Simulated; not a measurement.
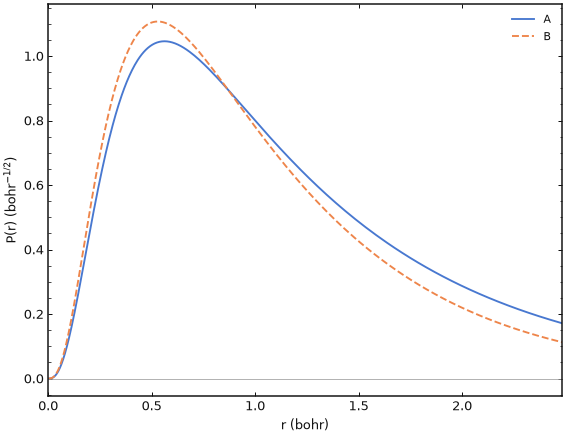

Two nuclei with the same 29 electrons, [Ar] 3d10 4s1 (high spin), were computed: Ga²⁺; Zn⁺. All numbers are computed, not measured: non-relativistic Kohn-Sham, LDA (Slater exchange, Perdew-Wang correlation), spin-polarised, spherical densities, point nucleus (the in-house radial solver).

The plot shows P(r) = r R(r) of the 3d down orbital in both runs.

Q: Assign A and B.

Answer: A is Zn⁺ (⟨r⟩ = 0.886 bohr, eigenvalue −20.3 eV); B is Ga²⁺ (⟨r⟩ = 0.791 bohr, eigenvalue −40.1 eV). The larger nuclear charge pulls the orbital in.

Of two timed runs behind this, the shorter took 3.8 s of wall time and the longer 4.1 s, on one thread (processor not recorded).
